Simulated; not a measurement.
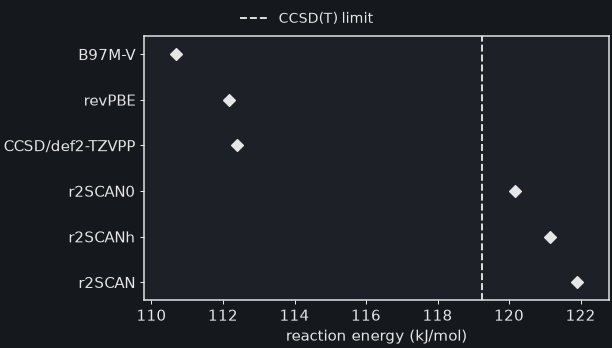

Electronic reaction energy of CH₆ClGaSi ([SiH3][CH2][GaH][Cl]) + H₂ ([H][H]) → CH₇GaSi ([SiH3][CH2][GaH2]) + HCl (Cl) (SMILES in brackets) at several levels (functionals in def2-TZVPP unless a basis is named), isolated molecules at PBE0-D4 triple-zeta geometries, minima by their frequencies, no zero-point or thermal terms. The line is frozen-core CCSD(T) at the basis limit (MP2 extrapolated from triple and quadruple zeta, plus CCSD(T) less MP2 in a smaller set). No dispersion term is added to revPBE, r2SCAN0, r2SCANh and r2SCAN. The distance of CCSD/def2-TZVPP to the limit includes basis error.

Which level comes closest to the line (CCSD(T) limit), and which misses most?

Closest r2SCAN0 (120.2 kJ/mol), against 119.2 kJ/mol; farthest B97M-V (110.7 kJ/mol).

Give the values.

```tsv
level	kJ/mol	less CCSD(T) limit
B97M-V	110.7	−8.6
revPBE	112.2	−7.1
CCSD/def2-TZVPP	112.4	−6.8
r2SCAN0	120.2	0.9
r2SCANh	121.1	1.9
r2SCAN	121.9	2.7
CCSD(T) limit	119.2	0.0
```

Note: no scalar relativity up to krypton; outer-core shells are correlated without core-valence functions, which makes the correlated values less sure; one conformer of each flexible molecule.
